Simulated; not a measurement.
**C2H4BN: shift of H7 from C4 to C2**

How high is the barrier for the shift of H7 from C4 to C2? Relax the two ends, then run a nudged elastic band between them. SMILES of the start: B#CNC.

Method: RKS BHLYP/6-31G*.

**1. The structure to begin with**

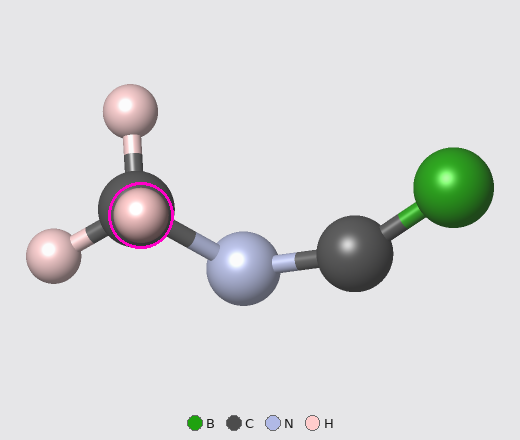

Start, viewed from a free direction; boron green, carbon dark grey, nitrogen light blue, hydrogen pink. Ringed: H7.

Coordinates:

```xyz
8

B     2.5999   -0.2843    0.1405
C     1.4060   -0.3851   -0.4360
N     0.1506    0.0352   -0.6739
C    -0.8543   -0.0308    0.3631
H     0.0497    0.8378   -1.2869
H    -0.7659    0.7921    1.0839
H    -0.7409   -0.9706    0.9017
H    -1.8450    0.0057   -0.0923
```

**2. Relaxing end A**

The input, input.yaml:

```yaml
crystal:
  periodic: [false, false, false]
  atoms:
    - { symbol: B, position_ang: [2.59989, -0.28435, 0.14048] }
    - { symbol: C, position_ang: [1.40597, -0.38513, -0.43604] }
    - { symbol: "N", position_ang: [0.15061, 0.03518, -0.67393] }
    - { symbol: C, position_ang: [-0.85427, -0.03077, 0.36312] }
    - { symbol: H, position_ang: [0.04968, 0.83785, -1.28691] }
    - { symbol: H, position_ang: [-0.76593, 0.79209, 1.08388] }
    - { symbol: H, position_ang: [-0.74093, -0.97059, 0.9017] }
    - { symbol: H, position_ang: [-1.84502, 0.00571, -0.0923] }
basis:
  gaussian: { orbitals: "6-31G*" }
hamiltonian:
  xc: { name: BHLYP }
relax:
  f_tol: 0.02
  max_steps: 50
output:
  orbitals: {}
```

Started as:

```console
> dft run input.yaml --threads 1 --pin off --max-ram 2048MiB --backend cpu --events-out ev --progress --plain --runs-dir out
```

The program printed, shortened:

```text
Warning: RAYON_NUM_THREADS=1 ignored (pool sized by the plan → 1); use --threads N
[...]
Functional definition: BHLYP
[...]
785 factors; integrals over basis functions are off by at most 4.0e-4 eV
[...]
mean field -4296.33472845 eV, -157.8873891103 hartree, gradient 7.0e-5 eV, S^2 0.000000; 0 other end points of the search recorded, 0 dependent functions left out
[...]
reference -4296.33486222 eV, -157.8873940261 hartree; 14, 14 occupied and 54, 54 virtual orbitals, 785 factors
relax step   1: F+E_penalty+E_count = -4296.33472845 eV  Δ(F+E_penalty+E_count) = +0.000e0 eV  max|allowed force component| = 7.777e0 eV/Å  Δτ_max = 0.0000 Å  (31 SCF iters, accepted)
[...]
Atom 0 at     2.658890    -0.866757    -0.070535 Å, force     0.003086    -0.002509     0.001910 eV/Å
Atom 1 at     1.420377    -0.124081    -0.431572 Å, force    -0.011555     0.002151     0.000234 eV/Å
Atom 2 at     0.242257     0.332280    -0.488424 Å, force     0.001773     0.005989    -0.005432 eV/Å
Atom 3 at    -0.877685    -0.024922     0.387443 Å, force     0.004747    -0.006697     0.003408 eV/Å
Atom 4 at    -0.002855     1.019738    -1.195490 Å, force     0.001353     0.000165    -0.000992 eV/Å
Atom 5 at    -1.232750     0.860313     0.907135 Å, force     0.000832     0.001151    -0.000273 eV/Å
Atom 6 at    -0.519727    -0.757989     1.096672 Å, force    -0.001446    -0.000704     0.003024 eV/Å
Atom 7 at    -1.688508    -0.438593    -0.205229 Å, force     0.001211     0.000455    -0.001879 eV/Å
Dipole moment:    -1.309853     0.536298    -0.091363 e Å
```

Wall time 39 s (1 thread of Arm Neoverse V1, shared host); peak memory 0.14 GiB.

The steps of the relaxation:

| step | energy from step 1 (eV) | largest force component (eV/Å) |
| --- | --- | --- |
| 1 | 0.0000 | 7.7769 |
| 2 | -0.5037 | 3.7469 |
| 3 | -0.5899 | 1.8015 |
| 4 | -0.6594 | 1.1029 |
| 5 | -0.7019 | 0.1456 |
| 6 | -0.7041 | 0.1255 |
| 7 | -0.7056 | 0.0665 |
| 8 | -0.7059 | 0.0233 |
| 9 | -0.7061 | 0.1130 |
| 10 | -0.7063 | 0.0265 |
| 11 | -0.7064 | 0.0234 |
| 12 | -0.7070 | 0.0508 |
| 13x | -0.7069 | 0.0510 |
| 14 | -0.7072 | 0.0235 |
| 15 | -0.7072 | 0.0116 |

Step 1 is the start. 1 step was tried and not accepted (marked x).

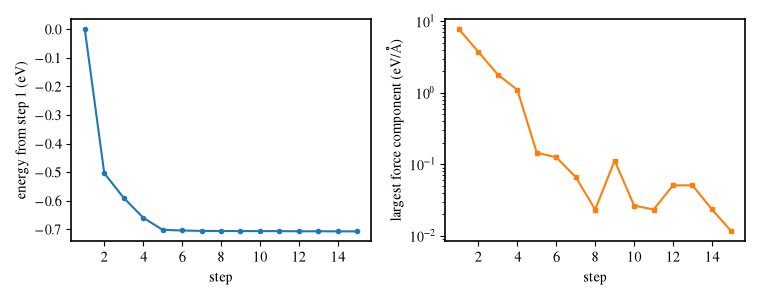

Energy and largest force along the relaxation.

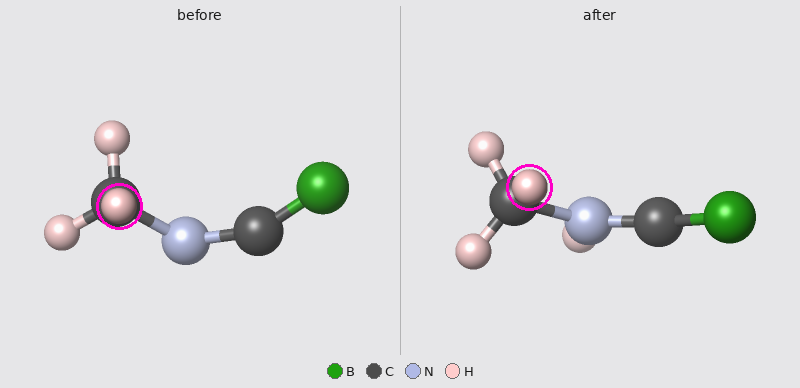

Before and after, at one scale.

After: Bond lengths: B1–C2 1.489 Å, C2–N3 1.265 Å, N3–C4 1.466 Å, N3–H5 1.016 Å, C4–H6 1.086 Å, C4–H7 1.081 Å, C4–H8 1.086 Å. Angles: B1–C2–N3 165.0°, C2–N3–C4 126.6°, C2–N3–H5 120.0°, C4–N3–H5 113.3°, N3–C4–H6 109.7°, N3–C4–H7 107.7°, N3–C4–H8 109.7°, H6–C4–H7 110.3°, H6–C4–H8 109.1°, H7–C4–H8 110.3°.

**3. End point B**

The second end starts from a geometry with the move made by hand.

input.yaml: that of step 2 with these lines changed.

```diff
@@ -9,3 +9,3 @@
     - { symbol: H, position_ang: [-0.76593, 0.79209, 1.08388] }
-    - { symbol: H, position_ang: [-0.74093, -0.97059, 0.9017] }
+    - { symbol: H, position_ang: [1.05374, -1.37053, -0.74103] }
     - { symbol: H, position_ang: [-1.84502, 0.00571, -0.0923] }
```

Started as:

```console
> dft run input.yaml --threads 1 --pin off --max-ram 2048MiB --backend cpu --events-out ev --progress --plain --runs-dir out
```

The program printed, shortened:

```text
Warning: RAYON_NUM_THREADS=1 ignored (pool sized by the plan → 1); use --threads N
[...]
[... 1 set-up line as earlier in the session ...]
[...]
788 factors; integrals over basis functions are off by at most 4.2e-4 eV
[...]
mean field -4292.54685694 eV, -157.7481873997 hartree, gradient 1.7e-5 eV, S^2 0.000000; 0 other end points of the search recorded, 0 dependent functions left out
[...]
reference -4292.54699100 eV, -157.7481923262 hartree; 14, 14 occupied and 54, 54 virtual orbitals, 788 factors
[...]
Atom 3 at    -0.977042     0.120083     0.085876 Å, force    -0.015921     0.005288     0.000357 eV/Å
Atom 4 at     0.284478     0.862788    -1.203038 Å, force     0.019647     0.002255    -0.010589 eV/Å
Atom 5 at    -1.148734    -0.569993     0.890108 Å, force     0.001450    -0.005526     0.005136 eV/Å
Atom 6 at     1.320008    -1.201036     0.592364 Å, force    -0.008804     0.003054     0.000268 eV/Å
Atom 7 at    -1.758024     0.754529    -0.284901 Å, force    -0.003758     0.002257     0.000457 eV/Å
Dipole moment:    -1.036903     0.061178     0.342801 e Å
```

Run time: 36 s. Hardware: 1 thread of Arm Neoverse V1, shared host; peak memory 0.14 GiB.

Relaxation path:

| step | energy from step 1 (eV) | largest force component (eV/Å) |
| --- | --- | --- |
| 1 | 0.0000 | 6.5865 |
| 2 | -1.7906 | 3.6329 |
| 3 | -2.9007 | 2.6566 |
| 4 | -3.3904 | 2.1161 |
| 5 | -3.7594 | 2.2491 |
| 6 | -4.0631 | 2.1139 |
| 7 | -4.3342 | 1.6039 |
| 8 | -4.5946 | 0.7595 |
| 9 | -4.7834 | 0.5362 |
| 10 | -4.8935 | 1.5569 |
| 11 | -4.9339 | 0.7307 |
| 12 | -4.9578 | 0.2922 |
| 13 | -4.9638 | 0.0940 |
| 14 | -4.9653 | 0.0196 |

Step 1 is the start.

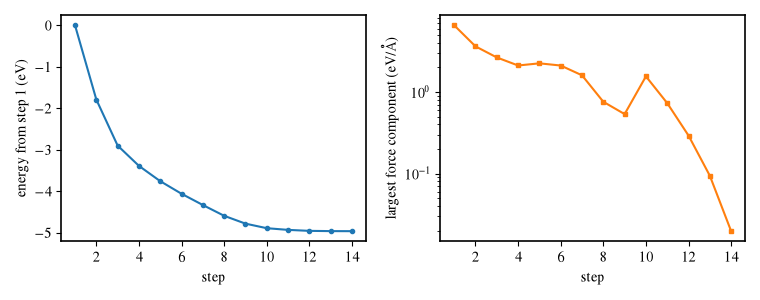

Energy and largest force along the relaxation.

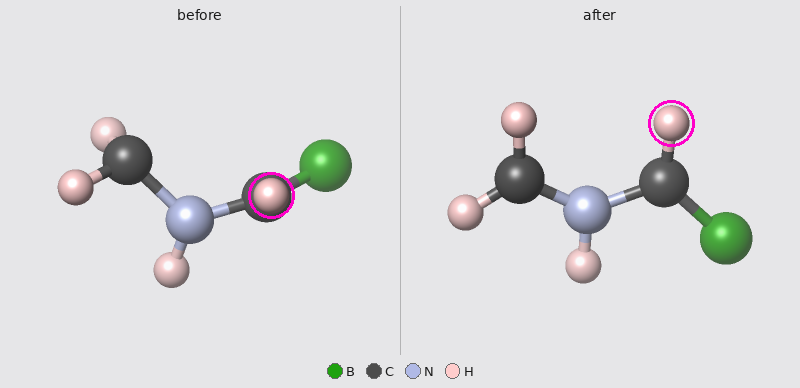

Before and after, at one scale.

After: Bond lengths: B1–C2 1.494 Å, C2–N3 1.359 Å, N3–C4 1.295 Å, N3–H5 1.013 Å, C4–H6 1.074 Å, C2–H7 1.079 Å, C4–H8 1.072 Å. Angles: B1–C2–N3 115.2°, B1–C2–H7 129.3°, N3–C2–H7 115.6°, C2–N3–C4 132.4°, C2–N3–H5 112.8°, C4–N3–H5 114.8°, N3–C4–H6 119.3°, N3–C4–H8 119.1°, H6–C4–H8 121.5°.

**4. The band**

crystal.atoms is end A as relaxed above, and neb.final_atoms is end B, turned to lie on A. With 9 inner images the band has 11 in all. The start path is listed, through a guess of the saddle.

The input, input.yaml:

```yaml
crystal:
  periodic: [false, false, false]
  atoms:
    - { symbol: B, position_ang: [2.65889, -0.866757, -0.070535] }
    - { symbol: C, position_ang: [1.420377, -0.124081, -0.431572] }
    - { symbol: "N", position_ang: [0.242257, 0.33228, -0.488424] }
    - { symbol: C, position_ang: [-0.877685, -0.024922, 0.387443] }
    - { symbol: H, position_ang: [-0.002855, 1.019738, -1.19549] }
    - { symbol: H, position_ang: [-1.23275, 0.860313, 0.907135] }
    - { symbol: H, position_ang: [-0.519727, -0.757989, 1.096672] }
    - { symbol: H, position_ang: [-1.688508, -0.438593, -0.205229] }
basis:
  gaussian: { orbitals: "6-31G*" }
hamiltonian:
  xc: { name: BHLYP }
neb:
  order_check: false
  images: 9
  f_tol: 0.03
  max_iterations: 60
  final_atoms:
    - { symbol: B, position_ang: [2.36229667, -0.48044242, -0.42049985] }
    - { symbol: C, position_ang: [1.08823926, -0.39875192, 0.35593968] }
    - { symbol: "N", position_ang: [0.02475955, 0.09984929, -0.3280429] }
    - { symbol: C, position_ang: [-1.20804258, 0.31240982, 0.00836435] }
    - { symbol: H, position_ang: [0.25321242, 0.34910238, -1.28304194] }
    - { symbol: H, position_ang: [-1.53016969, 0.07436691, 1.00437732] }
    - { symbol: H, position_ang: [0.89334379, -0.67896767, 1.37937501] }
    - { symbol: H, position_ang: [-1.88364043, 0.72242261, -0.71647166] }
  initial_path:
    images:
      - { positions_ang: [[2.65889, -0.866757, -0.070535], [1.420377, -0.124081, -0.431572], [0.242257, 0.33228, -0.488424], [-0.877685, -0.024922, 0.387443], [-0.002855, 1.019738, -1.19549], [-1.23275, 0.860313, 0.907135], [-0.519727, -0.757989, 1.096672], [-1.688508, -0.438593, -0.205229]] }
      - { positions_ang: [[2.62038372, -0.76251789, 0.0097644], [1.39347672, -0.18871341, -0.39974621], [0.20338201, 0.26376162, -0.50375779], [-0.89918741, -0.0201653, 0.39915049], [-0.00572391, 0.96837389, -1.20026795], [-1.16533126, 0.8591241, 0.95121075], [-0.4037036, -0.77611124, 0.91536923], [-1.74329726, -0.34376278, -0.17172291]] }
      - { positions_ang: [[2.58187744, -0.65827877, 0.0900638], [1.36657644, -0.25334581, -0.36792043], [0.16450701, 0.19524324, -0.51909158], [-0.92068982, -0.01540861, 0.41085798], [-0.00859282, 0.91700978, -1.20504591], [-1.09791253, 0.85793521, 0.99528651], [-0.28768021, -0.79423348, 0.73406646], [-1.79808652, -0.24893256, -0.13821682]] }
      - { positions_ang: [[2.54337116, -0.55403966, 0.17036319], [1.33967617, -0.31797822, -0.33609464], [0.12563202, 0.12672487, -0.53442537], [-0.94219223, -0.01065191, 0.42256546], [-0.01146173, 0.86564567, -1.20982386], [-1.03049379, 0.85674631, 1.03936226], [-0.17165681, -0.81235572, 0.55276368], [-1.85287577, -0.15410234, -0.10471073]] }
      - { positions_ang: [[2.50486487, -0.44980054, 0.25066259], [1.31277589, -0.38261062, -0.30426886], [0.08675702, 0.05820649, -0.54975916], [-0.96369463, -0.00589522, 0.43427295], [-0.01433065, 0.81428156, -1.21460182], [-0.96307506, 0.85555741, 1.08343801], [-0.05563342, -0.83047796, 0.37146091], [-1.90766503, -0.05927212, -0.07120463]] }
      - { positions_ang: [[2.46635859, -0.34556143, 0.33096199], [1.28587561, -0.44724303, -0.27244307], [0.04788203, -0.01031189, -0.56509295], [-0.98519704, -0.00113852, 0.44598044], [-0.01719956, 0.76291745, -1.21937977], [-0.89565632, 0.85436852, 1.12751377], [0.06038998, -0.8486002, 0.19015814], [-1.96245429, 0.0355581, -0.03769854]] }
      - { positions_ang: [[2.44554621, -0.37253763, 0.18066962], [1.24634834, -0.43754481, -0.14676652], [0.04325753, 0.01172035, -0.51768294], [-1.02976615, 0.06157115, 0.35845722], [0.03688284, 0.68015444, -1.23211221], [-1.02255899, 0.6983682, 1.10288648], [0.22698074, -0.81467369, 0.42800151], [-1.94669152, 0.172931, -0.17345317]] }
      - { positions_ang: [[2.42473382, -0.39951383, 0.03037725], [1.20682107, -0.42784659, -0.02108997], [0.03863304, 0.03375258, -0.47027293], [-1.07433526, 0.12428081, 0.270934], [0.09096523, 0.59739142, -1.24484464], [-1.14946167, 0.54236787, 1.07825919], [0.3935715, -0.78074719, 0.66584489], [-1.93092875, 0.31030391, -0.30920779]] }
      - { positions_ang: [[2.40392144, -0.42649003, -0.11991511], [1.1672938, -0.41814836, 0.10458658], [0.03400854, 0.05578482, -0.42286292], [-1.11890436, 0.18699048, 0.18341079], [0.14504763, 0.51462841, -1.25757708], [-1.27636434, 0.38636755, 1.0536319], [0.56016227, -0.74682068, 0.90368826], [-1.91516597, 0.44767681, -0.44496242]] }
      - { positions_ang: [[2.38310906, -0.45346622, -0.27020748], [1.12776653, -0.40845014, 0.23026313], [0.02938405, 0.07781705, -0.37545291], [-1.16347347, 0.24970015, 0.09588757], [0.19913003, 0.4318654, -1.27030951], [-1.40326701, 0.23036723, 1.02900461], [0.72675303, -0.71289417, 1.14153163], [-1.8994032, 0.58504971, -0.58071704]] }
      - { positions_ang: [[2.36229667, -0.48044242, -0.42049985], [1.08823926, -0.39875192, 0.35593968], [0.02475955, 0.09984929, -0.3280429], [-1.20804258, 0.31240982, 0.00836435], [0.25321242, 0.34910238, -1.28304194], [-1.53016969, 0.07436691, 1.00437732], [0.89334379, -0.67896767, 1.37937501], [-1.88364043, 0.72242261, -0.71647166]] }
```

Started as:

```console
> dft run input.yaml --threads 1 --pin off --max-ram 2048MiB --backend cpu --events-out ev --progress --plain --runs-dir out
```

The program printed, shortened:

```text
Warning: RAYON_NUM_THREADS=1 ignored (pool sized by the plan → 1); use --threads N
[...]
[... 1 set-up line as earlier in the session ...]
[...]
786 factors; integrals over basis functions are off by at most 3.2e-4 eV
[...]
mean field -4297.04193453 eV, -157.9133784543 hartree, gradient 5.2e-5 eV, S^2 0.000000; 0 other end points of the search recorded, 0 dependent functions left out
[...]
reference -4297.04206785 eV, -157.9133833538 hartree; 14, 14 occupied and 54, 54 virtual orbitals, 786 factors
[...]
Atom 4 at     0.223599     0.874141    -1.255953 Å, force     0.000256     0.000063     0.000122 eV/Å
Atom 5 at    -1.191869     0.787315     1.047633 Å, force    -0.000527    -0.000502    -0.000147 eV/Å
Atom 6 at     0.134358    -0.870647     0.862196 Å, force    -0.001139     0.000411    -0.000107 eV/Å
Atom 7 at    -1.960012    -0.107529    -0.298332 Å, force     0.000360    -0.000251     0.000076 eV/Å
Dipole moment:    -0.414067     0.484252    -0.235581 e Å
this run last wrote the band of iteration 18 to <dir>
```

It took 5.9 min on 1 thread of Arm Neoverse V1, shared host; peak memory 0.13 GiB.

(Continued in part 2 of 4.)
